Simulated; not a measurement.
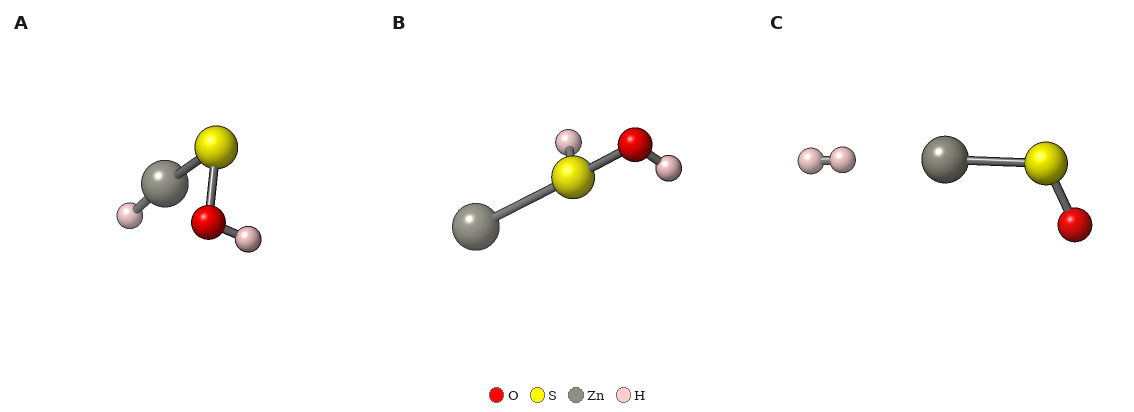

3 stationary structures of one formula. Geometries: PBE-D4/def2-SVP. Electronic energies: PBE-D4/def2-SVP, without zero-point energy. No frequency run is at hand to confirm each as a minimum.

Which structure is the most stable?

Answer. A is lowest (C1); B lies 46.5 kJ/mol above it, C lies 221.9 kJ/mol above it (C1).

Timing: 3 timed runs behind this (inputs of 5 atoms) took 17 to 42 s of wall time each, on 2 threads of Arm Neoverse V1. The hosts were shared, and the program was a development build.
